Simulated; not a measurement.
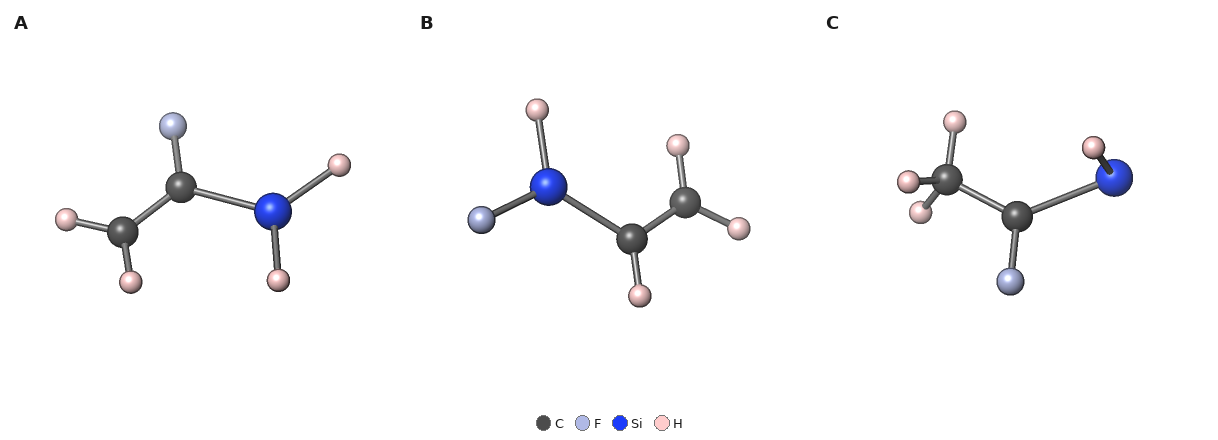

3 stationary structures of one formula. Charge +1, singlet. Geometries: PBE0-D4/def2-TZVP. Electronic energies: B3LYP-D4/def2-TZVPP, without zero-point energy. No frequency run is at hand to confirm each as a minimum. Each is one conformer, not always the lowest.

Question: Which structure is the most stable?

Answer: B is lowest (Cs); A lies 55.5 kcal/mol above it (Cs), C lies 73.6 kcal/mol above it (C1).

Cost: 3 timed runs behind this (B3LYP-D4/def2-TZVPP; inputs of 8 atoms) took 1.9 to 2.3 s of wall time each, on 2 threads of AMD EPYC 7B13 or Intel Xeon Platinum 8488C. The hosts were shared with other jobs. The program was a development build.
